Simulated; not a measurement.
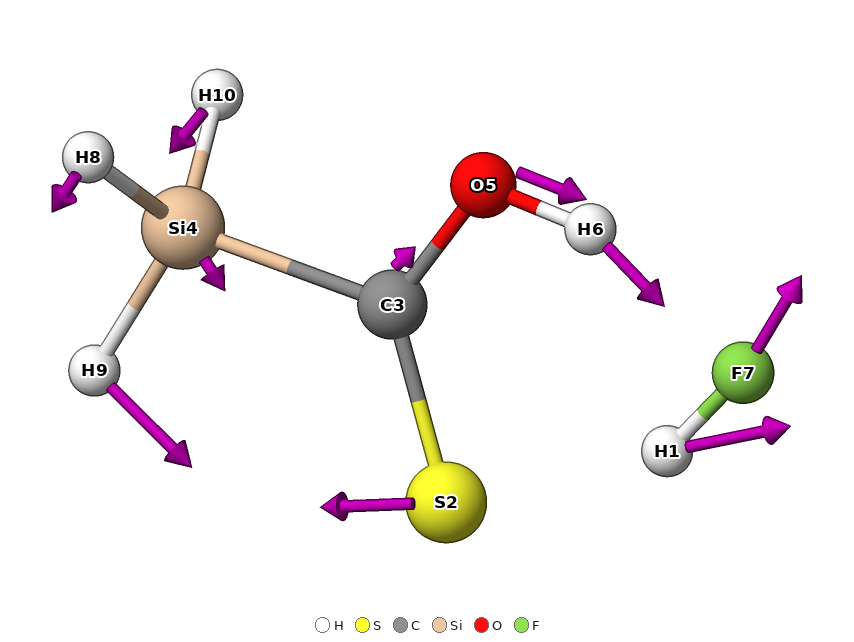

The arrows show one normal mode. Harmonic vibrations computed with RKS PBE0-D4/def2-TZVP at a stationary point of the same level.

What kind of motion is it?

Answer. Mostly S–C–Si bending.

Estimate its harmonic wavenumber.

Answer. 266 cm⁻¹; it is mode 5 of 24 counted from the lowest.

Run time: the PBE0-D4/def2-TZVP vibrational analysis behind this (10 atoms in its input) took 2.6 min of wall time on 4 threads of Arm Neoverse V1. The host was shared, so the time is rough. The program was a development build.
